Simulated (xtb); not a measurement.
# C3H7N (SMILES C/C=N/C) at GFN1-xTB

Aim: a geometry optimisation of C3H7N. 

The results are computed with xtb 6.7.1.

3 further runs of the same task are left out: 3 set aside as unsound or not needed.

### 1 The system as given

C3H7N: 11 atoms, total charge 0, spin state singlet. SMILES: `C/C=N/C`. All atoms were displaced at random from a relaxed shape. The run starts from this shape.

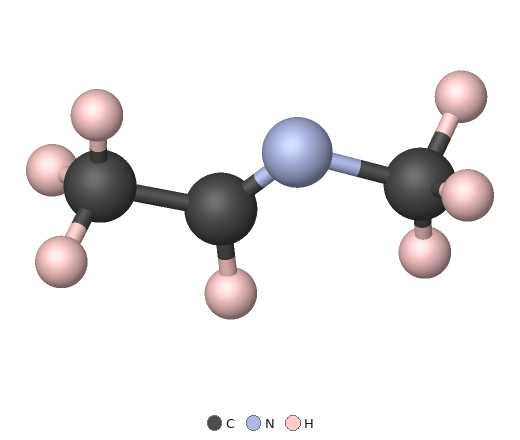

Viewed from a chosen angle; carbon dark grey, nitrogen light blue, hydrogen pink.

### 2 A geometry optimisation at GFN1-xTB

The input, input.inp:

```
$opt
   hessian=lindh
$end
```

The input, input.xyz:

```xyz
11

C     -1.27755000     1.08783000    -0.64993000
C     -0.45570000     0.01835000    -0.14770000
N      0.65556000     0.15223000     0.14589000
C      1.42448000    -1.00636000     0.68708000
H     -1.62916000     0.86964000    -1.60829000
H     -2.14190000     1.26330000     0.03615000
H     -0.71122000     1.94904000    -0.65279000
H     -1.06050000    -0.92154000     0.01215000
H      1.81326000    -0.73619000     1.63992000
H      0.88743000    -1.90407000     0.63719000
H      2.40410000    -1.06185000     0.00756000
```

On the command line:

```bash
xtb input.xyz -o tight --input input.inp --gfn 1 > run.log 2> xtb.err
```

What it wrote:

```text
* xtb version 6.7.1
[...]
          :  # basis functions                  30          :
[...]
          :  # electrons                        24          :
[...]
          :  Hamiltonian                  GFN1-xTB          :
[...]
          :  net charge                          0          :
          :  unpaired electrons                  0          :
[...]
   *** convergence criteria satisfied after 9 iterations ***
[...]
   *** GEOMETRY OPTIMIZATION CONVERGED AFTER 10 ITERATIONS ***
[...]
   *** convergence criteria satisfied after 3 iterations ***
[...]
         ::                     SUMMARY                     ::
         :::::::::::::::::::::::::::::::::::::::::::::::::::::
         :: total energy             -13.278816654686 Eh    ::
         :: gradient norm              0.000250042312 Eh/a0 ::
         :: HOMO-LUMO gap              4.387005593915 eV    ::
         ::.................................................::
         :: SCC energy               -13.458330999499 Eh    ::
         :: -> electrostatic           0.015256783947 Eh    ::
         :: repulsion energy           0.182280770126 Eh    ::
         :: dispersion energy         -0.002766425314 Eh    ::
         :: halogen bond corr.         0.000000000000 Eh    ::
         :: add. restraining           0.000000000000 Eh    ::
         :: total charge               0.000000000000 e     ::
         :::::::::::::::::::::::::::::::::::::::::::::::::::::
[...]
        12        2.0000           -0.4137189             -11.2579 (HOMO)
        13                         -0.2524994              -6.8709 (LUMO)
[...]
     #   Z sym  total        # sym  WBO       # sym  WBO       # sym  WBO
 ---------------------------------------------------------------------------
     1   6 C    3.997 --     2 C    1.031     7 H    0.985     5 H    0.971
                             6 H    0.971
     2   6 C    3.971 --     3 N    1.917     1 C    1.031     8 H    0.955
     3   7 N    3.041 --     2 C    1.917     4 C    1.001
     4   6 C    3.977 --     3 N    1.001    10 H    0.980    11 H    0.977
                             9 H    0.977
     5   1 H    1.007 --     1 C    0.971
     6   1 H    1.007 --     1 C    0.971
     7   1 H    1.008 --     1 C    0.985
     8   1 H    1.003 --     2 C    0.955
     9   1 H    1.017 --     4 C    0.977
    10   1 H    1.006 --     4 C    0.980
    11   1 H    1.017 --     4 C    0.977
[...]
          | TOTAL ENERGY              -13.278816654686 Eh   |
          | GRADIENT NORM               0.000250042312 Eh/α |
          | HOMO-LUMO GAP               4.387005593915 eV   |
           -------------------------------------------------
[...]
```

Standard error:

```text
normal termination of xtb
```

It also wrote xtbopt.xyz:

```text
11
 energy: -13.278816654686 gnorm: 0.000250042312 xtb: 6.7.1
C           -1.31025916062777        1.11884686730401       -0.63459015771744
C           -0.49093970818672       -0.02715354598743       -0.13264996176428
N            0.71882908642755        0.15077852537995        0.18261077546611
C            1.48218504368435       -0.98127133172294        0.66582382436609
H           -1.69242325652752        0.89719903497876       -1.63245673019445
H           -2.16617499594394        1.28274139974000        0.02235774135615
H           -0.70750896756540        2.02558493713637       -0.67273195331151
H           -1.00390372434549       -0.99630970508398       -0.06201137077490
H            1.84520892613675       -0.74064068564720        1.66570126815173
H            0.89228655632890       -1.90470040274373        0.69749871614068
H            2.34150020061927       -1.11469509335382        0.00767784828180
```

Wall time 0.049 s (1 thread of AMD EPYC 9R45 (Zen 5), shared host).

Step by step:

```tsv
step	energy from the first frame kept (eV)
0	0.0000
1	-0.8670
2	-0.9329
3	-0.9379
4	-0.9387
5	-0.9390
6	-0.9394
7	-0.9396
8	-0.9396
9	-0.9397
```

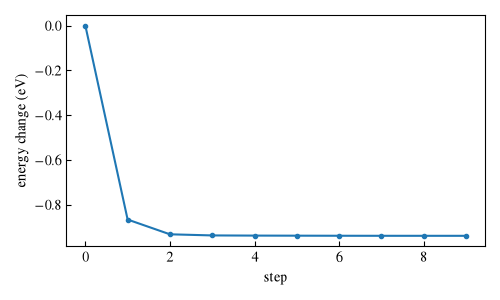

Energy along the run.

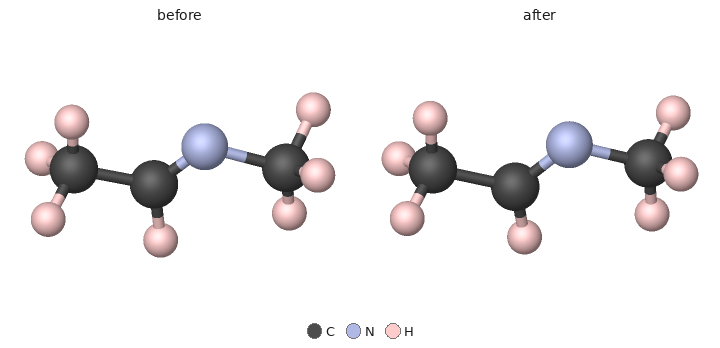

Before and after, at one scale.

After the run. Bond lengths: C1–C2 1.496 Å, C2–N3 1.263 Å, N3–C4 1.448 Å, C1–H5 1.091 Å, C1–H6 1.091 Å, C1–H7 1.089 Å, C2–H8 1.099 Å, C4–H9 1.091 Å, C4–H10 1.096 Å, C4–H11 1.091 Å. Some angles: C1–C2–N3 120.0°, C2–N3–C4 118.6°, C1–C2–H8 116.2°, N3–C2–H8 123.7°, C2–C1–H5 110.1°, C2–C1–H6 110.0°, C2–C1–H7 110.3°, N3–C4–H9 108.0°, N3–C4–H10 112.6°, N3–C4–H11 108.0°.

### 3 What came out

Level: GFN1-xTB.

```
               quantity         value
total energy at the end  -13.27882 Eh
          dipole moment        1.91 D
            HOMO energy     -11.26 eV
            LUMO energy      -6.87 eV
          HOMO–LUMO gap       4.39 eV
      dispersion energy  -7.26 kJ/mol
```

In words: At the final geometry: Bond lengths: C1–C2 1.496 Å, C2–N3 1.263 Å, N3–C4 1.448 Å, C1–H5 1.091 Å, C1–H6 1.091 Å, C1–H7 1.089 Å, C2–H8 1.099 Å, C4–H9 1.091 Å, C4–H10 1.096 Å, C4–H11 1.091 Å. Some angles: C1–C2–N3 120.0°, C2–N3–C4 118.6°, C1–C2–H8 116.2°, N3–C2–H8 123.7°, C2–C1–H5 110.1°, C2–C1–H6 110.0°, C2–C1–H7 110.3°, N3–C4–H9 108.0°, N3–C4–H10 112.6°, N3–C4–H11 108.0°. The optimisation took 10 steps and changed the energy by -0.940 eV.
